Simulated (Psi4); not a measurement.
# AgI (SMILES [Ag][I]): CCSD/def2-TZVPPD (core potential)

What is the energy change on altering one bond length of AgI at CCSD/def2-TZVPPD (core potential)? 

The results are computed with Psi4 1.11.

## (1) Starting point

AgI: 2 atoms, total charge 0, spin state singlet. As SMILES, `[Ag][I]`. Geometry: the measured bond length.

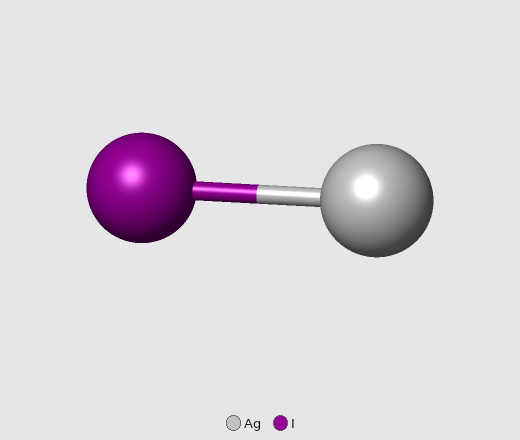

Viewed from a chosen angle; silver light grey, iodine purple.

## (2) The energy at CCSD/def2-TZVPPD (core potential)

File agi.xyz:

```xyz
2
AgI
Ag     0.000000     0.000000     0.000000
I      0.000000     0.000000     2.544621
```

File run.py:

```python
import psi4

psi4.set_memory('1600 MB')
psi4.set_num_threads(1)
psi4.set_output_file('psi4.out', False)

with open('agi.xyz') as f:
    atoms = ''.join(f.readlines()[2:])
mol = psi4.geometry('0 1\n' + atoms + 'symmetry c1\nno_reorient\nno_com')

options = {'basis': 'def2-TZVPPD', 'puream': True, 'e_convergence': 1e-09, 'd_convergence': 1e-08, 'scf_type': 'pk', 'num_frozen_docc': 4}
psi4.set_options(options)

e_tot, wfn = psi4.energy('ccsd', molecule=mol, return_wfn=True)
print(f'total energy {e_tot:.8f} hartree = {e_tot * 27.211386:.5f} eV')
```

Command:

```
$ python run.py
```

psi4.out:

```text
[...]
    !!!  WARNING: ECP capability is in beta. Please check occupations closely.  !!!
[...]
  Running in c1 symmetry.
[...]
  Nuclear repulsion =   98.780594465050001
[...]
  Multiplicity = 1
[...]
  Nalpha       = 22
  Nbeta        = 22
[...]
    Number of basis functions: 115
[...]
   @RHF iter   1:  -442.40693619036608   -2.38609e+00   8.03909e-03 ADIIS/DIIS
[...]
   @RHF iter  13:  -442.83919000432934   -1.76783e-11   6.66644e-09 DIIS
[...]
    Orbital Energies [Eh]
    ---------------------
    Doubly Occupied:
       1A     -7.679110     2A     -5.530073     3A     -5.525906
       4A     -5.525906     5A     -4.385740     6A     -2.842811
       7A     -2.839194     8A     -2.839194     9A     -2.224896
      10A     -2.222797    11A     -2.222797    12A     -2.218312
      13A     -2.218312    14A     -0.833466    15A     -0.570385
      16A     -0.570332    17A     -0.570332    18A     -0.563054
      19A     -0.563054    20A     -0.355245    21A     -0.328058
      22A     -0.328058
[...]
  @RHF Final Energy:  -442.83919000432934
   => Energetics <=
    Nuclear Repulsion Energy =             98.7805944650500010
    One-Electron Energy =                -977.3255012816492808
    Two-Electron Energy =                 435.7057168122698840
    Total Energy =                       -442.8391900043293390
[...]
 Multipole Moments:
 ------------------------------------------------------------------------------------
     Multipole            Electronic (a.u.)      Nuclear  (a.u.)        Total (a.u.)
 ------------------------------------------------------------------------------------
 L = 1.  Multiply by 2.5417464519 to convert [e a0] to [Debye]
 Dipole X            :          0.0000000            0.0000000            0.0000000
 Dipole Y            :          0.0000000            0.0000000            0.0000000
 Dipole Z            :       -122.8590218          120.2159196           -2.6431023
 Magnitude           :                                                    2.6431023
[...]
      * MP2 total energy                      = -443.997599887144872
[...]
      * CCSD total energy                     = -443.935727664762851
```

On the terminal:

```text
Memory set to   1.490 GiB by Python driver.
  Threads set to 1 by Python driver.
total energy -443.93572766 hartree = -12080.10644 eV
```

It took 1.7 min on 1 thread of Intel Xeon Platinum 8488C (Sapphire Rapids), shared host; peak memory 1.4 GiB.

## (3) The distorted shape at the same level

File agi.in:

```
memory 1600 MB

molecule geom {
  0 1
  Ag
  I 1 r2

  r2 = 5.5982
  symmetry c1
}

set {
  basis def2-TZVPPD
  puream true
  e_convergence 1e-09
  d_convergence 1e-08
  scf_type pk
  num_frozen_docc 4
}

energy("ccsd")
```

Command:

```
$ psi4 agi.in agi.out -n 1
```

agi.out:

```text
[...]
    !!!  WARNING: ECP capability is in beta. Please check occupations closely.  !!!
[...]
  Running in c1 symmetry.
[...]
  Nuclear repulsion =   44.899999119047195
[...]
  Multiplicity = 1
[...]
  Nalpha       = 22
  Nbeta        = 22
[...]
    Number of basis functions: 115
[...]
   @RHF iter   1:  -442.33657956729735   -2.76068e+00   7.48363e-03 DIIS/ADIIS
[...]
   @RHF iter  16:  -442.72830566688924   -2.21121e-11   7.47352e-09 DIIS
[...]
    Orbital Energies [Eh]
    ---------------------
    Doubly Occupied:
       1A     -7.591682     2A     -5.441694     3A     -5.438805
       4A     -5.438805     5A     -4.500302     6A     -2.957668
       7A     -2.957668     8A     -2.957256     9A     -2.135756
      10A     -2.134706    11A     -2.134706    12A     -2.131563
      13A     -2.131563    14A     -0.729497    15A     -0.682344
      16A     -0.682344    17A     -0.681712    18A     -0.681712
      19A     -0.681473    20A     -0.246505    21A     -0.246505
      22A     -0.235539
[...]
  @RHF Final Energy:  -442.72830566688924
   => Energetics <=
    Nuclear Repulsion Energy =             44.8999991190471945
    One-Electron Energy =                -869.6169958933234057
    Two-Electron Energy =                 381.9886911073870124
    Total Energy =                       -442.7283056668892414
[...]
 Multipole Moments:
 ------------------------------------------------------------------------------------
     Multipole            Electronic (a.u.)      Nuclear  (a.u.)        Total (a.u.)
 ------------------------------------------------------------------------------------
 L = 1.  Multiply by 2.5417464519 to convert [e a0] to [Debye]
 Dipole X            :          0.0000016            0.0000000            0.0000016
 Dipole Y            :          0.0000030            0.0000000            0.0000030
 Dipole Z            :        -20.3678011           11.8293505           -8.5384506
 Magnitude           :                                                    8.5384506
[...]
      * MP2 total energy                      = -443.856182241921886
[...]
      * CCSD total energy                     = -443.788974358001212
[...]
```

It took 2.4 min on 1 thread of Intel Xeon Platinum 8488C (Sapphire Rapids), shared host; peak memory 1.4 GiB.

## (4) What came out

Level: CCSD/def2-TZVPPD (core potential), 4 core orbitals frozen.

| quantity | value |
| --- | --- |
| first shape: total energy | -443.93573 Eh |
| first shape: HOMO energy (Hartree–Fock orbitals) | -8.93 eV |
| first shape: LUMO energy (Hartree–Fock orbitals) | -0.49 eV |
| first shape: HOMO–LUMO gap (Hartree–Fock orbitals) | 8.44 eV |
| first shape: correlation energy (4 core orbitals frozen) | -1096.5 mEh |
| first shape: T1 diagnostic | 0.016 |
| distorted shape: total energy | -443.78897 Eh |
| distorted shape: HOMO energy (Hartree–Fock orbitals) | -6.41 eV |
| distorted shape: LUMO energy (Hartree–Fock orbitals) | -3.28 eV |
| distorted shape: HOMO–LUMO gap (Hartree–Fock orbitals) | 3.13 eV |
| distorted shape: correlation energy (4 core orbitals frozen) | -1060.7 mEh |
| distorted shape: T1 diagnostic | 0.063 |
| energy change with the Ag1–I2 bond stretched from 2.545 to 5.598 Å | 3.993 eV |

What this shows: One bond (distorted shape) is far stretched, which a spin-restricted single reference describes badly; a broken-symmetry solution may lie lower. With the Ag1–I2 bond stretched from 2.545 to 5.598 Å the energy rises by 3.99 eV (92 kcal/mol). The first shape isn't relaxed at this level, so the change isn't measured from a minimum. A restricted reference can't describe the breaking bond well at this length. The T1 diagnostic (distorted shape) of 0.063 is above the customary mark for such species, so a single reference may not serve.
